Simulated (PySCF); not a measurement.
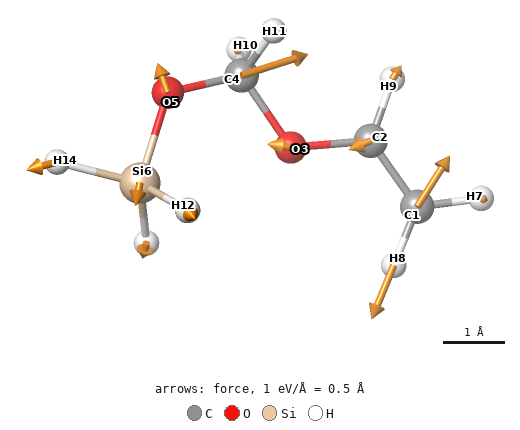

Starting geometry of C3H8O2Si with the computed forces as orange arrows. The picture is a ball-and-stick view, seen from a free direction.

The start comes from GFN2-xTB. Its atoms were then displaced at random by about 0.01 Å.

Level of theory: PBE0-D3(BJ)/def2-SVP geometry optimisation, gas phase in PySCF. 

### What follows when this structure is relaxed?

It isn't relaxed: the largest force vector, on a C atom, is 2.50 eV/Å. The final displacements have little in common with the starting forces (cosine between the two patterns −0.12). The largest move after the best rigid fit is that of an H atom, 1.13 Å. Largest moves by element: H 1.13 Å, O 0.79 Å, C 0.45 Å, Si 0.21 Å. Near-neighbour distances that change, for instance: O–Si 2.736 → 3.062 Å, C–O 1.328 → 1.384 Å, O–Si 1.631 → 1.682 Å, C–H 1.044 → 1.092 Å. Among the angles between lasting bonds that change: O–Si–H 96.8° → 105.4°, O–C–H 111.5° → 107.6°, H–Si–H 114.0° → 110.5°. Among other motions, groups turn about C–O by about 100°, C–O by about 55°. Over 31 geometry steps the energy falls by 8.98 kcal/mol. The run took 3.4 min on 1 thread of Arm Neoverse V1, on a shared host.
